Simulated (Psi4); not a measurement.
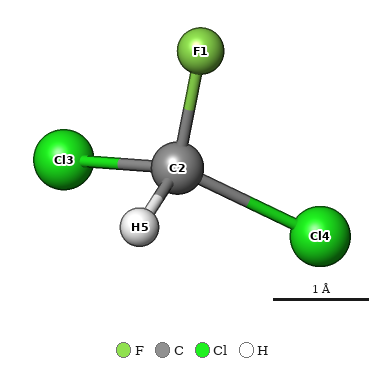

Figure 1. The input geometry (ball-and-stick view, seen at a tilt; atoms are numbered from 1 in the order of the input). Bond lengths as drawn: C–Cl 1.76 Å, C–F 1.34 Å and C–H 1.09 Å.

## Single-point calculation of CHCl₂F

System: CHCl₂F, SMILES FC(Cl)Cl.
Method: B3LYP/def2-TZVPP, RKS (Psi4 1.11).

The geometry comes from this level: PBE0-D4/def2-TZVP.

### Input (chcl2f.py)
```python
import psi4

psi4.set_memory('1600 MB')
psi4.set_num_threads(1)
psi4.set_output_file('output.dat', False)

molecule = psi4.geometry("""
F     -0.590600     0.132500     1.230400
C      0.006400     0.099400     0.030700
Cl     1.459900    -0.886800     0.126900
Cl    -1.120400    -0.525200    -1.167100
H      0.294600     1.106400    -0.262500
symmetry c1
""")

psi4.set_options({
    'basis': 'def2-TZVPP',
    'reference': 'rks',
    'scf_type': 'df',
    'damping_percentage': 30,
})

E, wfn = psi4.energy("b3lyp", return_wfn=True)
print(f'b3lyp energy: {E:.10f} Eh')
```

Launch command:
```bash
python chcl2f.py
```

### Log
```
Psi4 1.11 release

   => Loading Basis Set <=

    Name: DEF2-TZVPP
    Role: ORBITAL
    Keyword: BASIS

         ---------------------------------------------------------
                                   SCF
                              RKS Reference
                        1 Threads,   1525 MiB Core
         ---------------------------------------------------------

  ==> Geometry <==

    Molecular point group: c1
    Full point group: C1

    Geometry (in Angstrom), charge = 0, multiplicity = 1:

       Center              X                  Y                   Z               Mass
    ------------   -----------------  -----------------  -----------------  -----------------
         F           -0.600656251474     0.569513487678     1.356892268144    18.998403162730
         C           -0.003656251474     0.536413487678     0.157192268144    12.000000000000
         CL           1.449843748526    -0.449786512322     0.253392268144    34.968852682000
         CL          -1.130456251474    -0.088186512322    -1.040607731856    34.968852682000
         H            0.284543748526     1.543413487678    -0.136007731856     1.007825032230

  Running in c1 symmetry.

  Rotational constants: A =      0.23438  B =      0.11019  C =      0.07845 [cm^-1]
  Rotational constants: A =   7026.46360  B =   3303.41304  C =   2351.86447 [MHz]
  Nuclear repulsion =  211.954260524294256

  Charge       = 0
  Multiplicity = 1
  Electrons    = 50
  Nalpha       = 25
  Nbeta        = 25

  ==> Algorithm <==

  SCF Algorithm Type is DF.
  DIIS enabled.
  MOM disabled.
  Fractional occupation disabled.
  Guess Type is SAD.
  Energy threshold   = 1.00e-06
  Density threshold  = 1.00e-06
  Integral threshold = 1.00e-12

  ==> Primary Basis <==

  Basis Set: DEF2-TZVPP
    Blend: DEF2-TZVPP
    Number of shells: 56
    Number of basis functions: 160
    Number of Cartesian functions: 183
    Spherical Harmonics?: true
    Max angular momentum: 3

  ==> DFT Potential <==

   => LibXC <=

    Version 7.1.2

   => Composite Functional: B3LYP <=

    B3LYP Hyb-GGA Exchange-Correlation Functional

    Deriv               =              1
    GGA                 =           TRUE
    Meta                =          FALSE

    Exchange Hybrid     =           TRUE
    MP2 Hybrid          =          FALSE

   => Exchange Functionals <=

    0.0800   Slater exchange
    0.7200         Becke 88

   => Exact (HF) Exchange <=

    0.2000               HF

   => Correlation Functionals <=

    0.1900   Vosko, Wilk & Nusair (VWN5_RPA)
    0.8100   Lee, Yang & Parr

   => LibXC Density Thresholds  <==

    XC_HYB_GGA_XC_B3LYP:  1.00E-15

   => Molecular Quadrature <=

    Radial Scheme          =       TREUTLER
    Pruning Scheme         =           NONE
    Nuclear Scheme         =       TREUTLER

    Blocking Scheme        =         OCTREE
    BS radius alpha        =              1
    Pruning alpha          =              1
    Radial Points          =             75
    Spherical Points       =            302
    Total Points           =         106793
    Total Blocks           =            856
    Max Points             =            256
    Max Functions          =            152
    Weights Tolerance      =       1.00E-15

   => Loading Basis Set <=

    Name: (DEF2-TZVPP AUX)
    Role: JKFIT
    Keyword: DF_BASIS_SCF

  ==> Integral Setup <==

  DFHelper Memory: AOs need 0.085 GiB; user supplied 0.749 GiB.
  SCF_SUBTYPE=INCORE selected. In-core MEM_DF algorithm will be used.
  Using in-core AOs.

  ==> MemDFJK: Density-Fitted J/K Matrices <==

    J tasked:                   Yes
    K tasked:                   Yes
    wK tasked:                   No
    Memory [MiB]:               766
    Algorithm:                 Core
    Schwarz Cutoff:           1E-12
    Mask sparsity (%):       4.1406
    Fitting Condition:        1E-10

   => Auxiliary Basis Set <=

  Basis Set: (DEF2-TZVPP AUX)
    Blend: DEF2-UNIVERSAL-JKFIT
    Number of shells: 132
    Number of basis functions: 426
    Number of Cartesian functions: 512
    Spherical Harmonics?: true
    Max angular momentum: 4

  Cached 100.0% of DFT collocation blocks in 0.369 [GiB].

  Minimum eigenvalue in the overlap matrix is 6.1623120794E-04.
  Reciprocal condition number of the overlap matrix is 1.0110043047E-04.
    Using symmetric orthogonalization.

  ==> Pre-Iterations <==

  SCF Guess: Superposition of Atomic Densities via on-the-fly atomic UHF (no occupation information).

   -------------------------
    Irrep   Nso     Nmo
   -------------------------
     A        160     160
   -------------------------
    Total     160     160
   -------------------------

  ==> Iterations <==

                           Total Energy        Delta E     RMS |[F,P]|

   @DF-RKS iter SAD: -1058.95481775359099   -1.05895e+03   0.00000e+00
   @DF-RKS iter   1: -1058.99607169103115   -4.12539e-02   2.93813e-03 ADIIS/DIIS
   @DF-RKS iter   2: -1058.98392215987610    1.21495e-02   2.94880e-03 ADIIS/DIIS/DAMP=30%
   @DF-RKS iter   3: -1058.24317456375434    7.40748e-01   6.77274e-04 ADIIS/DIIS/DAMP=30%
   @DF-RKS iter   4: -1058.86724512059982   -6.24071e-01   4.09395e-04 ADIIS/DIIS/DAMP=30%
   @DF-RKS iter   5: -1059.00159507673220   -1.34350e-01   1.95983e-04 ADIIS/DIIS/DAMP=30%
   @DF-RKS iter   6: -1059.01085146479022   -9.25639e-03   9.60940e-05 DIIS/DAMP=30%
   @DF-RKS iter   7: -1059.02995693283856   -1.91055e-02   5.26803e-05 DIIS/DAMP=30%
   @DF-RKS iter   8: -1059.03974830855009   -9.79138e-03   1.90387e-05 DIIS/DAMP=30%
   @DF-RKS iter   9: -1059.04952926871988   -9.78096e-03   9.63981e-06 DIIS/DAMP=30%
   @DF-RKS iter  10: -1059.05298613460195   -3.45687e-03   5.13117e-06 DIIS/DAMP=30%
   @DF-RKS iter  11: -1059.05438314583967   -1.39701e-03   2.75813e-06 DIIS/DAMP=30%
   @DF-RKS iter  12: -1059.05462035881919   -2.37213e-04   7.36485e-07 DIIS/DAMP=30%
   @DF-RKS iter  13: -1059.05556280894234   -9.42450e-04   5.16619e-07 DIIS/DAMP=30%
   @DF-RKS iter  14: -1059.05572755692560   -1.64748e-04   4.16937e-07 DIIS/DAMP=30%
   @DF-RKS iter  15: -1059.05555929001389    1.68267e-04   3.05026e-07 DIIS/DAMP=30%
   @DF-RKS iter  16: -1059.05583350449751   -2.74214e-04   9.99433e-08 DIIS/DAMP=30%
   @DF-RKS iter  17: -1059.05584374598288   -1.02415e-05   2.46985e-08 DIIS/DAMP=30%
   @DF-RKS iter  18: -1059.05582117374024    2.25722e-05   3.23612e-08 DIIS/DAMP=30%
   @DF-RKS iter  19: -1059.05583642805345   -1.52543e-05   1.82707e-08 DIIS/DAMP=30%
   @DF-RKS iter  20: -1059.05581864733836    1.77807e-05   1.06625e-08 DIIS/DAMP=30%
   @DF-RKS iter  21: -1059.05582202585288   -3.37851e-06   3.71580e-09 DIIS/DAMP=30%
   @DF-RKS iter  22: -1059.05582279860687   -7.72754e-07   1.93720e-09 DIIS/DAMP=30%
  Energy and wave function converged.

  ==> Post-Iterations <==

   Electrons on quadrature grid:
      Ntotal   =   49.9999913234 ; deviation = -8.677e-06

    Orbital Energies [Eh]
    ---------------------

    Doubly Occupied:

       1A   -101.548148     2A   -101.548145     3A    -24.726093
       4A    -10.381858     5A     -9.481135     6A     -9.481132
       7A     -7.242889     8A     -7.242886     9A     -7.233844
      10A     -7.233842    11A     -7.233639    12A     -7.233637
      13A     -1.271219    14A     -0.918051    15A     -0.851170
      16A     -0.685161    17A     -0.576215    18A     -0.536905
      19A     -0.530799    20A     -0.423131    21A     -0.417333
      22A     -0.362532    23A     -0.341161    24A     -0.337743
      25A     -0.325279

    Virtual:

      26A     -0.021153    27A      0.022509    28A      0.048492
      29A      0.072534    30A      0.144908    31A      0.155765
      32A      0.224453    33A      0.250592    34A      0.276918
      35A      0.304679    36A      0.321924    37A      0.330874
      38A      0.349176    39A      0.352166    40A      0.360224
      41A      0.368162    42A      0.392279    43A      0.401920
      44A      0.411005    45A      0.438177    46A      0.452361
      47A      0.477796    48A      0.564858    49A      0.605060
      50A      0.625812    51A      0.656844    52A      0.685641
      53A      0.756383    54A      0.830748    55A      0.868442
      56A      0.924751    57A      0.943362    58A      0.964162
      59A      0.992118    60A      1.012459    61A      1.071374
      62A      1.139366    63A      1.161310    64A      1.282396
      65A      1.420231    66A      1.564359    67A      1.668375
      68A      1.698802    69A      1.708791    70A      1.714543
      71A      1.733593    72A      1.742371    73A      1.748044
      74A      1.761556    75A      1.775135    76A      1.777813
      77A      1.835118    78A      1.846536    79A      1.936295
      80A      1.959046    81A      2.011415    82A      2.054524
      83A      2.058819    84A      2.061101    85A      2.066158
      86A      2.120740    87A      2.145892    88A      2.157785
      89A      2.172308    90A      2.185983    91A      2.199501
      92A      2.208026    93A      2.220172    94A      2.221408
      95A      2.268290    96A      2.312614    97A      2.370253
      98A      2.447466    99A      2.523466   100A      2.527078
     101A      2.624260   102A      2.680318   103A      2.883145
     104A      2.911555   105A      3.037004   106A      3.062063
     107A      3.099294   108A      3.192148   109A      3.204317
     110A      3.305567   111A      3.322281   112A      3.467918
     113A      3.519018   114A      3.529302   115A      3.647708
     116A      3.763580   117A      3.773781   118A      3.785814
     119A      3.897306   120A      3.899825   121A      4.041877
     122A      4.096968   123A      4.166936   124A      4.719300
     125A      4.757966   126A      4.810722   127A      5.095887
     128A      5.336183   129A      6.829756   130A      6.833225
     131A      6.941621   132A      6.970240   133A      7.191852
     134A      7.250569   135A      7.326753   136A      7.997020
     137A      8.015670   138A      8.015864   139A      8.020129
     140A      8.070597   141A      8.073698   142A      8.126847
     143A      8.145633   144A      8.217318   145A      8.229559
     146A      8.331627   147A      8.367788   148A      8.764941
     149A      8.812085   150A      8.932081   151A     10.678223
     152A     10.695312   153A     10.724528   154A     10.735748
     155A     11.195515   156A     11.241070   157A     22.403632
     158A     25.018880   159A     25.151555   160A     56.995053

    Final Occupation by Irrep:
              A
    DOCC [    25 ]
    NA   [    25 ]
    NB   [    25 ]

  @DF-RKS Final Energy: -1059.05582279860687

   => Energetics <=

    Nuclear Repulsion Energy =            211.9542605242942557
    One-Electron Energy =               -1883.9091965038726357
    Two-Electron Energy =                 671.5771541460886738
    DFT Exchange-Correlation Energy =     -58.6780409651172334
    Empirical Dispersion Energy =           0.0000000000000000
    VV10 Nonlocal Energy =                  0.0000000000000000
    Total Energy =                      -1059.0558227986068687

Computation Completed

Properties will be evaluated at   0.000000,   0.000000,   0.000000 [a0]

Properties computed using the SCF density matrix

 Multipole Moments:

 ------------------------------------------------------------------------------------
     Multipole            Electronic (a.u.)      Nuclear  (a.u.)        Total (a.u.)
 ------------------------------------------------------------------------------------

 L = 1.  Multiply by 2.5417464519 to convert [e a0] to [Debye]
 Dipole X            :         -0.3815478            0.5410048            0.1594570
 Dipole Y            :         -0.9838123            1.4021284            0.4183161
 Dipole Z            :          0.4858232           -0.6868901           -0.2010669
 Magnitude           :                                                    0.4907573

 ------------------------------------------------------------------------------------

	total time  =          8 seconds =       0.13 minutes
```

### Standard output
```
b3lyp energy: -1059.0558227986 Eh
```

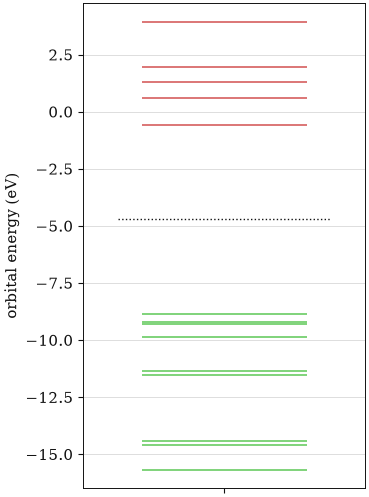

Figure 2. Orbital energies near the frontier; the dotted line parts filled from empty levels, and levels within 0.02 eV of each other stand side by side. Highest filled −8.85 eV, lowest empty −0.58 eV, 8.27 eV apart.

### Results in brief

```csv
quantity,value
outcome,converged
total energy,−1059.055823 hartree
basis functions,160
HOMO,−8.85 eV
LUMO,−0.58 eV
dipole moment,1.25 D
hardware,"1 thread of AMD EPYC (Zen 5), 16 GiB of memory available, shared host"
wall time,8.4 s
peak memory,0.67 GiB
```
